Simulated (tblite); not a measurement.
## GeH2ClO: frequency calculation

The run: frequency calculation of GeH2ClO, multiplicity 2, SMILES [OH][GeH][Cl]. Method and program: GFN1-xTB, U-SCC (tblite 0.8.0).

The geometry was optimised with GFN1-xTB.

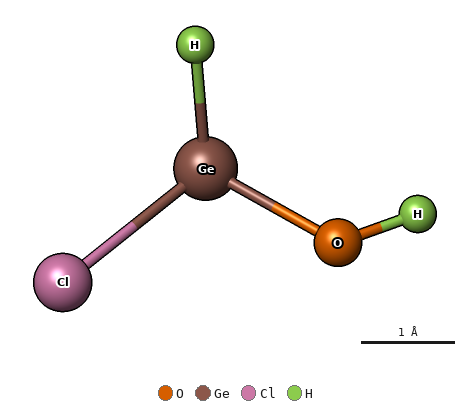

*The structure as given in the input (ball-and-stick view, seen on its broad side). Sticks mark near contacts.*

**Input file (xtb_job.py)**
```python
import json
import numpy as np
from tblite.interface import Calculator
from tblite.interface import symbols_to_numbers
from ase.data import atomic_masses

symbols = list(map(str, np.loadtxt("geom.xyz", skiprows=2, usecols=0, dtype=str, ndmin=1)))
numbers = np.array(symbols_to_numbers(symbols))
positions = np.loadtxt("geom.xyz", skiprows=2, usecols=(1, 2, 3), ndmin=2) / 0.52917721

calculator = Calculator("GFN1-xTB", numbers, positions, charge=0, uhf=1)
calculator.set("verbosity", 0)
calculator.set("accuracy", 0.01)
calculator.add("spin-polarization", 1.0)
result = calculator.singlepoint()
h = 0.005  # bohr
n = positions.size
H, D = np.zeros((n, n)), np.zeros((n, 3))
for a in range(n):
    g, d = [], []
    for sign in (1, -1):
        x = positions.ravel().copy()
        x[a] += sign * h
        calculator.update(x.reshape(-1, 3))
        y = calculator.singlepoint()
        g.append(y.get('gradient').ravel())
        d.append(y.get('dipole'))
    H[a], D[a] = (g[0] - g[1]) / (2 * h), (d[0] - d[1]) / (2 * h)
mass = np.repeat(atomic_masses[numbers], 3)
H = (H + H.T) / 2 / np.sqrt(np.outer(mass, mass))
# project out translations and rotations
com = positions - atomic_masses[numbers] @ positions / atomic_masses[numbers].sum()
T = [np.tile(v, len(numbers)) for v in np.eye(3)] + [np.cross(com, v).ravel() for v in np.eye(3)]
U, sv, _ = np.linalg.svd((np.array(T) * np.sqrt(mass)).T)
Q = U[:, (sv > 1e-3 * sv.max()).sum():]
w, V = np.linalg.eigh(Q.T @ H @ Q)
freq = np.sign(w) * np.sqrt(np.abs(w)) * 5140.487
inten = (((Q @ V).T / np.sqrt(mass)) @ D) ** 2
inten = inten.sum(axis=1) * 974.88
print(f"E = {result.get('energy'):.8f} Eh, max gradient {np.abs(result.get('gradient')).max():.2e} Eh/bohr")
print("mode   frequency/cm^-1   IR/(km/mol)")
for i, (v, s) in enumerate(zip(freq, inten), 1):
    print(f"{i:4d} {v:14.2f} {s:14.3f}")
zpe = freq[freq > 0].sum() / 2 / 219474.63
print(f"imaginary modes: {(freq < -10).sum()}, zero-point energy {zpe:.6f} Eh = {zpe * 627.5095:.4f} kcal/mol")
out = {k: np.asarray(result.get(k)).tolist() for k in ("energy", "gradient", "charges", "dipole", "orbital-energies", "orbital-occupations")}
out.update(symbols=symbols, positions=(positions * 0.529177210903).tolist(), frequencies=freq.tolist(), intensities=inten.tolist(), zpe=zpe)
json.dump(out, open("results.json", "w"))
```

**File geom.xyz**
```
5

O     -0.946961    -0.260057    -0.656923
Ge     0.194334     0.099891     0.684583
Cl     1.607532    -1.484683     0.377896
H     -1.741913     0.265696    -0.719060
H      0.887008     1.379153     0.313515
```

Run as:
```bash
python xtb_job.py
```

**What the program printed**
```
E = -11.71675226 Eh, max gradient 1.95e-05 Eh/bohr
mode   frequency/cm^-1   IR/(km/mol)
   1         201.57          4.280
   2         238.75        262.767
   3         382.72        102.435
   4         529.36        167.782
   5         609.89         64.669
   6         662.93         85.242
   7         671.00        260.512
   8        2040.79        379.957
   9        3736.76         53.356
imaginary modes: 0, zero-point energy 0.020672 Eh = 12.9716 kcal/mol
```

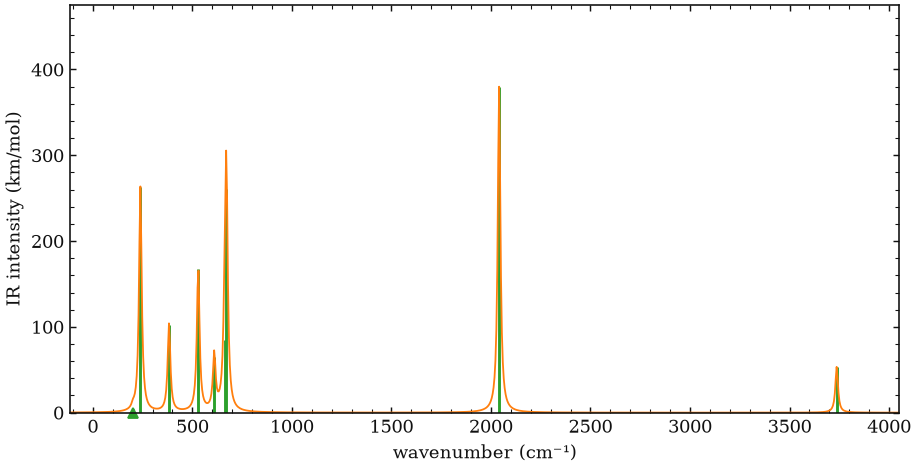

*Harmonic infrared spectrum, unscaled: sticks (degenerate modes added up, dark ones marked on the axis) with a Lorentzian envelope of 16 cm⁻¹ full width, scaled to the tallest stick.*

9 modes from 202 to 3737 cm⁻¹, none imaginary. The strongest line is at 2041 cm⁻¹ (380 km/mol). All modes, in cm⁻¹ (km/mol): 202 (4.3), 239 (263), 383 (102), 529 (168), 610 (65), 663 (85), 671 (261), 2041 (380), 3737 (53).

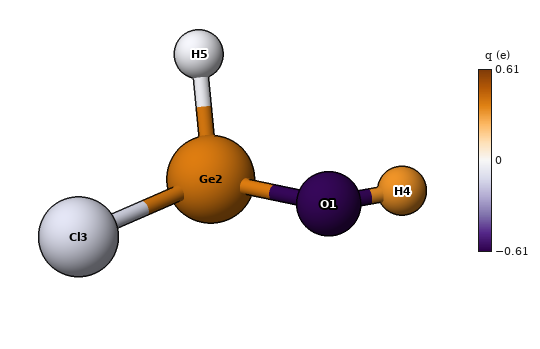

*Mulliken charges, as the colour of each atom (ball-and-stick view, seen at a tilt; atoms are numbered from 1 in the order of the input).*

By element: O −0.58, Ge +0.39, Cl −0.11 and H −0.04 to +0.34 e.

**Results in brief**

| quantity | value |
| --- | --- |
| outcome | converged |
| total energy | −11.716752 hartree |
| basis functions | 26 |
| largest force | 0.001 eV/Å |
| zero-point energy | 0.020672 hartree |
| dipole moment | 4.09 D |
| wavenumbers, lowest and highest | 202 and 3737 cm⁻¹ |
| hardware | 1 thread of Intel Xeon @ 2.70GHz, 189 GiB of memory available, shared host |
| wall time | 0.59 s |
| peak memory | 0.067 GiB |
